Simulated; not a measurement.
# Run report: BNH₄O₂, molecular dynamics (part 1 of 5)

System: BNH₄O₂.
Method: RHF/def2-SVP.

One setting was made poor on purpose. It belongs to a series of runs on one base structure; here: dynamics from the start. Figures and captions count atoms from 1; the log counts them from 0 in places.

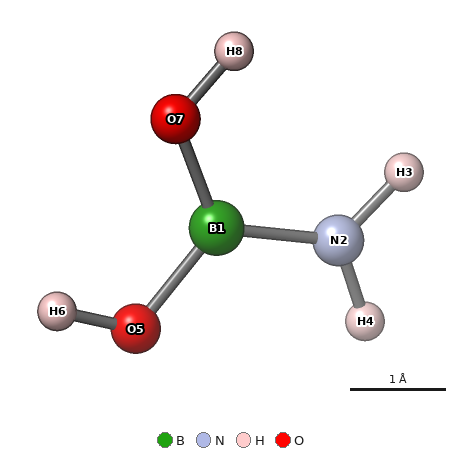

**Figure 1.** The structure as given in the input (ball-and-stick view, seen at an oblique angle; atoms are numbered from 1 in the order of the input).

## Input
```yaml
crystal:
  periodic: [false, false, false]
  atoms:
    - { symbol: B, position_ang: [0.098659, -0.260122, 0.125482] }
    - { symbol: "N", position_ang: [-0.059697, -0.009104, 1.506797] }
    - { symbol: H, position_ang: [-0.933238, 0.008436, 1.985974] }
    - { symbol: H, position_ang: [0.729387, 0.175426, 2.088971] }
    - { symbol: O, position_ang: [1.351733, -0.24805, -0.404056] }
    - { symbol: H, position_ang: [1.356976, -0.427171, -1.3306] }
    - { symbol: O, position_ang: [-0.95049, -0.517477, -0.714491] }
    - { symbol: H, position_ang: [-1.803229, -0.520538, -0.314478] }
basis:
  gaussian: { orbitals: def2-SVP }
hamiltonian:
  xc: hf
md:
  timestep: 0.5
  n_steps: 166
  ensemble: nvt_nose_hoover
  temperature: 500.0
  initial_velocities: maxwell_boltzmann
  seed: 445611
  nose_hoover: { tau: 3.0, chain_length: 1 }
```

Machine: 1 thread of Intel Xeon (Granite Rapids), 32 GiB of memory available, shared host.

Launch command:
```bash
dft run input.yaml --threads 1 --pin off --max-ram 2048MiB --backend cpu --events-out ev --progress --plain --runs-dir out
```

## Output
```
Engine: dft, x86_64-unknown-linux-gnu
Functional definition: HF
  exchange = exact_x
  correlation = 0
824 factors; integrals over basis functions are off by at most 3.7e-4 eV
mean field evaluation 1: about -6286.4995 eV, gradient 4.6e1 eV
mean field evaluation 2: about -6286.5018 eV, gradient 4.6e1 eV
mean field evaluation 4: about -6290.5316 eV, gradient 2.7e0 eV
mean field evaluation 8: about -6290.5552 eV, gradient 7.8e-5 eV
mean field -6290.55520428 eV, -231.1736398657 hartree, gradient 7.5e-5 eV, S^2 0.000000; 0 other end points of the search recorded, 0 dependent functions left out
the calculation of the forces begins
reference -6290.55520428 eV, -231.1736398657 hartree; 16, 16 occupied and 60, 60 virtual orbitals, 824 factors
md step     0: t =     0.00 fs  T =   500.0 K  F+E_penalty+E_count = -6290.55520428 eV  E_kin = 0.387780 eV  conserved = -6290.16742428 eV  (24 SCF iters)
these checks for a lower state are left out or cut short: starts, cluster_reference, orbital_swaps, neighbouring_geometries, increment
824 factors; integrals over basis functions are off by at most 3.9e-4 eV
mean field -6290.54332794 eV, -231.1732034182 hartree, gradient 4.1e-5 eV, S^2 0.000000; 0 other end points of the search recorded, 0 dependent functions left out
the calculation of the forces begins
reference -6290.54332794 eV, -231.1732034182 hartree; 16, 16 occupied and 60, 60 virtual orbitals, 824 factors
md step     1: t =     0.50 fs  T =   485.2 K  F+E_penalty+E_count = -6290.54332794 eV  E_kin = 0.376300 eV  conserved = -6290.16710535 eV  (23 SCF iters)
[... from here on the SCF iterations and repeated set-up lines of each step are left out, up to the last step ...]
md step     2: t =     1.00 fs  T =   447.3 K  F+E_penalty+E_count = -6290.51239767 eV  E_kin = 0.346875 eV  conserved = -6290.16637318 eV  (23 SCF iters)
md step     3: t =     1.50 fs  T =   401.6 K  F+E_penalty+E_count = -6290.47360261 eV  E_kin = 0.311486 eV  conserved = -6290.16561253 eV  (23 SCF iters)
md step     4: t =     2.00 fs  T =   364.2 K  F+E_penalty+E_count = -6290.43855928 eV  E_kin = 0.282487 eV  conserved = -6290.16515151 eV  (23 SCF iters)
md step     5: t =     2.50 fs  T =   344.8 K  F+E_penalty+E_count = -6290.41425362 eV  E_kin = 0.267450 eV  conserved = -6290.16513985 eV  (24 SCF iters)
md step     6: t =     3.00 fs  T =   344.4 K  F+E_penalty+E_count = -6290.40071143 eV  E_kin = 0.267085 eV  conserved = -6290.16552005 eV  (23 SCF iters)
md step     7: t =     3.50 fs  T =   355.8 K  F+E_penalty+E_count = -6290.39166361 eV  E_kin = 0.275930 eV  conserved = -6290.16606424 eV  (22 SCF iters)
md step     8: t =     4.00 fs  T =   367.6 K  F+E_penalty+E_count = -6290.37768610 eV  E_kin = 0.285115 eV  conserved = -6290.16644501 eV  (23 SCF iters)
md step     9: t =     4.50 fs  T =   369.8 K  F+E_penalty+E_count = -6290.35100112 eV  E_kin = 0.286772 eV  conserved = -6290.16634048 eV  (23 SCF iters)
md step    10: t =     5.00 fs  T =   359.9 K  F+E_penalty+E_count = -6290.31056118 eV  E_kin = 0.279148 eV  conserved = -6290.16560403 eV  (23 SCF iters)
md step    11: t =     5.50 fs  T =   348.1 K  F+E_penalty+E_count = -6290.26487003 eV  E_kin = 0.270001 eV  conserved = -6290.16446265 eV  (23 SCF iters)
md step    12: t =     6.00 fs  T =   354.8 K  F+E_penalty+E_count = -6290.22945114 eV  E_kin = 0.275178 eV  conserved = -6290.16353749 eV  (23 SCF iters)
md step    13: t =     6.50 fs  T =   401.3 K  F+E_penalty+E_count = -6290.21825821 eV  E_kin = 0.311264 eV  conserved = -6290.16347671 eV  (23 SCF iters)
md step    14: t =     7.00 fs  T =   496.7 K  F+E_penalty+E_count = -6290.23351995 eV  E_kin = 0.385199 eV  conserved = -6290.16439869 eV  (22 SCF iters)
md step    15: t =     7.50 fs  T =   627.4 K  F+E_penalty+E_count = -6290.26168277 eV  E_kin = 0.486568 eV  conserved = -6290.16571519 eV  (22 SCF iters)
md step    16: t =     8.00 fs  T =   758.3 K  F+E_penalty+E_count = -6290.27967618 eV  E_kin = 0.588120 eV  conserved = -6290.16656212 eV  (23 SCF iters)
md step    17: t =     8.50 fs  T =   847.4 K  F+E_penalty+E_count = -6290.26806380 eV  E_kin = 0.657226 eV  conserved = -6290.16640646 eV  (23 SCF iters)
md step    18: t =     9.00 fs  T =   869.0 K  F+E_penalty+E_count = -6290.22247889 eV  E_kin = 0.673963 eV  conserved = -6290.16531807 eV  (23 SCF iters)
md step    19: t =     9.50 fs  T =   829.1 K  F+E_penalty+E_count = -6290.15592076 eV  E_kin = 0.643017 eV  conserved = -6290.16384003 eV  (23 SCF iters)
md step    20: t =    10.00 fs  T =   758.9 K  F+E_penalty+E_count = -6290.09076332 eV  E_kin = 0.588545 eV  conserved = -6290.16267425 eV  (29 SCF iters)
md step    21: t =    10.50 fs  T =   691.7 K  F+E_penalty+E_count = -6290.04597652 eV  E_kin = 0.536420 eV  conserved = -6290.16234712 eV  (24 SCF iters)
md step    22: t =    11.00 fs  T =   643.2 K  F+E_penalty+E_count = -6290.02737613 eV  E_kin = 0.498871 eV  conserved = -6290.16296971 eV  (23 SCF iters)
md step    23: t =    11.50 fs  T =   607.4 K  F+E_penalty+E_count = -6290.02582791 eV  E_kin = 0.471059 eV  conserved = -6290.16420782 eV  (23 SCF iters)
md step    24: t =    12.00 fs  T =   565.3 K  F+E_penalty+E_count = -6290.02332802 eV  E_kin = 0.438460 eV  conserved = -6290.16544919 eV  (23 SCF iters)
md step    25: t =    12.50 fs  T =   501.2 K  F+E_penalty+E_count = -6290.00332069 eV  E_kin = 0.388745 eV  conserved = -6290.16605521 eV  (23 SCF iters)
md step    26: t =    13.00 fs  T =   414.2 K  F+E_penalty+E_count = -6289.96030891 eV  E_kin = 0.321200 eV  conserved = -6290.16567156 eV  (23 SCF iters)
md step    27: t =    13.50 fs  T =   320.3 K  F+E_penalty+E_count = -6289.90369689 eV  E_kin = 0.248426 eV  conserved = -6290.16452121 eV  (23 SCF iters)
md step    28: t =    14.00 fs  T =   244.5 K  F+E_penalty+E_count = -6289.85277543 eV  E_kin = 0.189608 eV  conserved = -6290.16335328 eV  (23 SCF iters)
md step    29: t =    14.50 fs  T =   206.8 K  F+E_penalty+E_count = -6289.82541874 eV  E_kin = 0.160363 eV  conserved = -6290.16289260 eV  (23 SCF iters)
md step    30: t =    15.00 fs  T =   214.1 K  F+E_penalty+E_count = -6289.82838896 eV  E_kin = 0.166043 eV  conserved = -6290.16331811 eV  (23 SCF iters)
md step    31: t =    15.50 fs  T =   259.4 K  F+E_penalty+E_count = -6289.85515308 eV  E_kin = 0.201176 eV  conserved = -6290.16429303 eV  (23 SCF iters)
md step    32: t =    16.00 fs  T =   326.0 K  F+E_penalty+E_count = -6289.89026124 eV  E_kin = 0.252834 eV  conserved = -6290.16527239 eV  (22 SCF iters)
md step    33: t =    16.50 fs  T =   394.2 K  F+E_penalty+E_count = -6289.91666936 eV  E_kin = 0.305698 eV  conserved = -6290.16571287 eV  (23 SCF iters)
md step    34: t =    17.00 fs  T =   449.5 K  F+E_penalty+E_count = -6289.92373032 eV  E_kin = 0.348581 eV  conserved = -6290.16528598 eV  (23 SCF iters)
md step    35: t =    17.50 fs  T =   490.7 K  F+E_penalty+E_count = -6289.91297463 eV  E_kin = 0.380578 eV  conserved = -6290.16412002 eV  (23 SCF iters)
md step    36: t =    18.00 fs  T =   531.4 K  F+E_penalty+E_count = -6289.89761101 eV  E_kin = 0.412152 eV  conserved = -6290.16282304 eV  (23 SCF iters)
md step    37: t =    18.50 fs  T =   590.6 K  F+E_penalty+E_count = -6289.89434527 eV  E_kin = 0.458008 eV  conserved = -6290.16215786 eV  (23 SCF iters)
md step    38: t =    19.00 fs  T =   676.2 K  F+E_penalty+E_count = -6289.91161104 eV  E_kin = 0.524442 eV  conserved = -6290.16253504 eV  (23 SCF iters)
md step    39: t =    19.50 fs  T =   772.6 K  F+E_penalty+E_count = -6289.94200736 eV  E_kin = 0.599219 eV  conserved = -6290.16369670 eV  (23 SCF iters)
md step    40: t =    20.00 fs  T =   842.4 K  F+E_penalty+E_count = -6289.96522339 eV  E_kin = 0.653322 eV  conserved = -6290.16484047 eV  (24 SCF iters)
md step    41: t =    20.50 fs  T =   848.9 K  F+E_penalty+E_count = -6289.96133477 eV  E_kin = 0.658410 eV  conserved = -6290.16508452 eV  (24 SCF iters)
md step    42: t =    21.00 fs  T =   785.9 K  F+E_penalty+E_count = -6289.92643635 eV  E_kin = 0.609482 eV  conserved = -6290.16410841 eV  (23 SCF iters)
md step    43: t =    21.50 fs  T =   684.2 K  F+E_penalty+E_count = -6289.87749829 eV  E_kin = 0.530677 eV  conserved = -6290.16267548 eV  (23 SCF iters)
md step    44: t =    22.00 fs  T =   586.7 K  F+E_penalty+E_count = -6289.83858189 eV  E_kin = 0.455053 eV  conserved = -6290.16215406 eV  (22 SCF iters)
md step    45: t =    22.50 fs  T =   514.1 K  F+E_penalty+E_count = -6289.81958773 eV  E_kin = 0.398690 eV  conserved = -6290.16297688 eV  (23 SCF iters)
md step    46: t =    23.00 fs  T =   458.9 K  F+E_penalty+E_count = -6289.81090257 eV  E_kin = 0.355890 eV  conserved = -6290.16409944 eV  (28 SCF iters)
md step    47: t =    23.50 fs  T =   407.2 K  F+E_penalty+E_count = -6289.79897342 eV  E_kin = 0.315832 eV  conserved = -6290.16437888 eV  (23 SCF iters)
md step    48: t =    24.00 fs  T =   358.5 K  F+E_penalty+E_count = -6289.78217518 eV  E_kin = 0.278023 eV  conserved = -6290.16380986 eV  (23 SCF iters)
md step    49: t =    24.50 fs  T =   324.5 K  F+E_penalty+E_count = -6289.77033043 eV  E_kin = 0.251657 eV  conserved = -6290.16319542 eV  (23 SCF iters)
md step    50: t =    25.00 fs  T =   316.2 K  F+E_penalty+E_count = -6289.77325634 eV  E_kin = 0.245242 eV  conserved = -6290.16312538 eV  (23 SCF iters)
md step    51: t =    25.50 fs  T =   334.9 K  F+E_penalty+E_count = -6289.79261163 eV  E_kin = 0.259741 eV  conserved = -6290.16352336 eV  (23 SCF iters)
md step    52: t =    26.00 fs  T =   373.5 K  F+E_penalty+E_count = -6289.82290545 eV  E_kin = 0.289702 eV  conserved = -6290.16398757 eV  (23 SCF iters)
md step    53: t =    26.50 fs  T =   422.7 K  F+E_penalty+E_count = -6289.85695126 eV  E_kin = 0.327864 eV  conserved = -6290.16429961 eV  (22 SCF iters)
md step    54: t =    27.00 fs  T =   474.0 K  F+E_penalty+E_count = -6289.88900579 eV  E_kin = 0.367607 eV  conserved = -6290.16454791 eV  (22 SCF iters)
md step    55: t =    27.50 fs  T =   518.5 K  F+E_penalty+E_count = -6289.91393468 eV  E_kin = 0.402153 eV  conserved = -6290.16484748 eV  (23 SCF iters)
md step    56: t =    28.00 fs  T =   546.8 K  F+E_penalty+E_count = -6289.92618575 eV  E_kin = 0.424112 eV  conserved = -6290.16502045 eV  (22 SCF iters)
md step    57: t =    28.50 fs  T =   553.5 K  F+E_penalty+E_count = -6289.92287669 eV  E_kin = 0.429289 eV  conserved = -6290.16465352 eV  (22 SCF iters)
md step    58: t =    29.00 fs  T =   545.3 K  F+E_penalty+E_count = -6289.90978444 eV  E_kin = 0.422880 eV  conserved = -6290.16363220 eV  (22 SCF iters)
md step    59: t =    29.50 fs  T =   541.4 K  F+E_penalty+E_count = -6289.90234432 eV  E_kin = 0.419911 eV  conserved = -6290.16260604 eV  (22 SCF iters)
md step    60: t =    30.00 fs  T =   560.3 K  F+E_penalty+E_count = -6289.91556625 eV  E_kin = 0.434555 eV  conserved = -6290.16255522 eV  (22 SCF iters)
md step    61: t =    30.50 fs  T =   600.8 K  F+E_penalty+E_count = -6289.94981581 eV  E_kin = 0.465948 eV  conserved = -6290.16366747 eV  (22 SCF iters)
md step    62: t =    31.00 fs  T =   639.3 K  F+E_penalty+E_count = -6289.98831167 eV  E_kin = 0.495814 eV  conserved = -6290.16502262 eV  (22 SCF iters)
md step    63: t =    31.50 fs  T =   648.3 K  F+E_penalty+E_count = -6290.01088405 eV  E_kin = 0.502774 eV  conserved = -6290.16555468 eV  (22 SCF iters)
md step    64: t =    32.00 fs  T =   619.2 K  F+E_penalty+E_count = -6290.01040521 eV  E_kin = 0.480224 eV  conserved = -6290.16496987 eV  (22 SCF iters)
md step    65: t =    32.50 fs  T =   568.9 K  F+E_penalty+E_count = -6289.99737298 eV  E_kin = 0.441184 eV  conserved = -6290.16379029 eV  (23 SCF iters)
md step    66: t =    33.00 fs  T =   525.6 K  F+E_penalty+E_count = -6289.99121856 eV  E_kin = 0.407614 eV  conserved = -6290.16285961 eV  (23 SCF iters)
md step    67: t =    33.50 fs  T =   509.7 K  F+E_penalty+E_count = -6290.00689058 eV  E_kin = 0.395274 eV  conserved = -6290.16274790 eV  (24 SCF iters)
md step    68: t =    34.00 fs  T =   522.9 K  F+E_penalty+E_count = -6290.04651635 eV  E_kin = 0.405572 eV  conserved = -6290.16340413 eV  (23 SCF iters)
md step    69: t =    34.50 fs  T =   551.5 K  F+E_penalty+E_count = -6290.10066611 eV  E_kin = 0.427757 eV  conserved = -6290.16434107 eV  (23 SCF iters)
md step    70: t =    35.00 fs  T =   576.5 K  F+E_penalty+E_count = -6290.15590279 eV  E_kin = 0.447101 eV  conserved = -6290.16513417 eV  (23 SCF iters)
md step    71: t =    35.50 fs  T =   583.3 K  F+E_penalty+E_count = -6290.20149899 eV  E_kin = 0.452359 eV  conserved = -6290.16566139 eV  (29 SCF iters)
md step    72: t =    36.00 fs  T =   566.1 K  F+E_penalty+E_count = -6290.23186811 eV  E_kin = 0.439060 eV  conserved = -6290.16591510 eV  (22 SCF iters)
md step    73: t =    36.50 fs  T =   528.4 K  F+E_penalty+E_count = -6290.24686632 eV  E_kin = 0.409842 eV  conserved = -6290.16582486 eV  (22 SCF iters)
md step    74: t =    37.00 fs  T =   481.4 K  F+E_penalty+E_count = -6290.25200063 eV  E_kin = 0.373330 eV  conserved = -6290.16543414 eV  (22 SCF iters)
md step    75: t =    37.50 fs  T =   439.1 K  F+E_penalty+E_count = -6290.25645851 eV  E_kin = 0.340540 eV  conserved = -6290.16508924 eV  (23 SCF iters)
md step    76: t =    38.00 fs  T =   411.2 K  F+E_penalty+E_count = -6290.26745998 eV  E_kin = 0.318897 eV  conserved = -6290.16517726 eV  (23 SCF iters)
md step    77: t =    38.50 fs  T =   397.3 K  F+E_penalty+E_count = -6290.28510580 eV  E_kin = 0.308107 eV  conserved = -6290.16569822 eV  (23 SCF iters)
md step    78: t =    39.00 fs  T =   389.1 K  F+E_penalty+E_count = -6290.30306174 eV  E_kin = 0.301797 eV  conserved = -6290.16627328 eV  (23 SCF iters)
md step    79: t =    39.50 fs  T =   378.2 K  F+E_penalty+E_count = -6290.31430221 eV  E_kin = 0.293340 eV  conserved = -6290.16653099 eV  (23 SCF iters)
md step    80: t =    40.00 fs  T =   362.0 K  F+E_penalty+E_count = -6290.31641641 eV  E_kin = 0.280759 eV  conserved = -6290.16637437 eV  (23 SCF iters)
md step    81: t =    40.50 fs  T =   345.1 K  F+E_penalty+E_count = -6290.31283324 eV  E_kin = 0.267608 eV  conserved = -6290.16595900 eV  (23 SCF iters)
md step    82: t =    41.00 fs  T =   335.9 K  F+E_penalty+E_count = -6290.31039028 eV  E_kin = 0.260483 eV  conserved = -6290.16555290 eV  (23 SCF iters)
md step    83: t =    41.50 fs  T =   342.1 K  F+E_penalty+E_count = -6290.31537918 eV  E_kin = 0.265313 eV  conserved = -6290.16540695 eV  (23 SCF iters)
md step    84: t =    42.00 fs  T =   366.4 K  F+E_penalty+E_count = -6290.32997263 eV  E_kin = 0.284135 eV  conserved = -6290.16563653 eV  (23 SCF iters)
md step    85: t =    42.50 fs  T =   404.2 K  F+E_penalty+E_count = -6290.35061269 eV  E_kin = 0.313513 eV  conserved = -6290.16613536 eV  (23 SCF iters)
md step    86: t =    43.00 fs  T =   445.6 K  F+E_penalty+E_count = -6290.36949879 eV  E_kin = 0.345592 eV  conserved = -6290.16661031 eV  (23 SCF iters)
md step    87: t =    43.50 fs  T =   479.4 K  F+E_penalty+E_count = -6290.37880883 eV  E_kin = 0.371823 eV  conserved = -6290.16676513 eV  (22 SCF iters)
md step    88: t =    44.00 fs  T =   499.7 K  F+E_penalty+E_count = -6290.37522164 eV  E_kin = 0.387518 eV  conserved = -6290.16649923 eV  (22 SCF iters)
md step    89: t =    44.50 fs  T =   508.4 K  F+E_penalty+E_count = -6290.36179118 eV  E_kin = 0.394292 eV  conserved = -6290.16595539 eV  (22 SCF iters)
md step    90: t =    45.00 fs  T =   514.1 K  F+E_penalty+E_count = -6290.34607861 eV  E_kin = 0.398699 eV  conserved = -6290.16542547 eV  (23 SCF iters)
md step    91: t =    45.50 fs  T =   525.7 K  F+E_penalty+E_count = -6290.33565557 eV  E_kin = 0.407738 eV  conserved = -6290.16521735 eV  (23 SCF iters)
md step    92: t =    46.00 fs  T =   546.2 K  F+E_penalty+E_count = -6290.33318228 eV  E_kin = 0.423621 eV  conserved = -6290.16546475 eV  (23 SCF iters)
md step    93: t =    46.50 fs  T =   568.9 K  F+E_penalty+E_count = -6290.33418553 eV  E_kin = 0.441242 eV  conserved = -6290.16596066 eV  (23 SCF iters)
md step    94: t =    47.00 fs  T =   581.6 K  F+E_penalty+E_count = -6290.33005342 eV  E_kin = 0.451087 eV  conserved = -6290.16628500 eV  (23 SCF iters)
md step    95: t =    47.50 fs  T =   575.1 K  F+E_penalty+E_count = -6290.31446969 eV  E_kin = 0.446054 eV  conserved = -6290.16616748 eV  (23 SCF iters)
md step    96: t =    48.00 fs  T =   550.1 K  F+E_penalty+E_count = -6290.28791518 eV  E_kin = 0.426613 eV  conserved = -6290.16566743 eV  (23 SCF iters)
md step    97: t =    48.50 fs  T =   516.3 K  F+E_penalty+E_count = -6290.25711960 eV  E_kin = 0.400444 eV  conserved = -6290.16504289 eV  (28 SCF iters)
md step    98: t =    49.00 fs  T =   487.3 K  F+E_penalty+E_count = -6290.23109353 eV  E_kin = 0.377930 eV  conserved = -6290.16455067 eV  (23 SCF iters)
md step    99: t =    49.50 fs  T =   473.6 K  F+E_penalty+E_count = -6290.21692536 eV  E_kin = 0.367282 eV  conserved = -6290.16436316 eV  (23 SCF iters)
md step   100: t =    50.00 fs  T =   478.9 K  F+E_penalty+E_count = -6290.21694624 eV  E_kin = 0.371396 eV  conserved = -6290.16456611 eV  (23 SCF iters)
md step   101: t =    50.50 fs  T =   498.5 K  F+E_penalty+E_count = -6290.22746062 eV  E_kin = 0.386579 eV  conserved = -6290.16512323 eV  (23 SCF iters)
md step   102: t =    51.00 fs  T =   520.3 K  F+E_penalty+E_count = -6290.23954366 eV  E_kin = 0.403495 eV  conserved = -6290.16579105 eV  (23 SCF iters)
md step   103: t =    51.50 fs  T =   530.5 K  F+E_penalty+E_count = -6290.24303499 eV  E_kin = 0.411468 eV  conserved = -6290.16613151 eV  (23 SCF iters)
md step   104: t =    52.00 fs  T =   523.0 K  F+E_penalty+E_count = -6290.23325911 eV  E_kin = 0.405586 eV  conserved = -6290.16578840 eV  (23 SCF iters)
md step   105: t =    52.50 fs  T =   505.2 K  F+E_penalty+E_count = -6290.21610506 eV  E_kin = 0.391830 eV  conserved = -6290.16489166 eV  (23 SCF iters)
md step   106: t =    53.00 fs  T =   495.5 K  F+E_penalty+E_count = -6290.20560347 eV  E_kin = 0.384259 eV  conserved = -6290.16412363 eV  (23 SCF iters)
md step   107: t =    53.50 fs  T =   508.5 K  F+E_penalty+E_count = -6290.21351639 eV  E_kin = 0.394347 eV  conserved = -6290.16419084 eV  (23 SCF iters)
```

The run behind this (8 atoms in its input) took 84 s of wall time on one thread of Intel Xeon 6975P-C (Granite Rapids). The machine was shared, so the time is rough. The program was a development build.
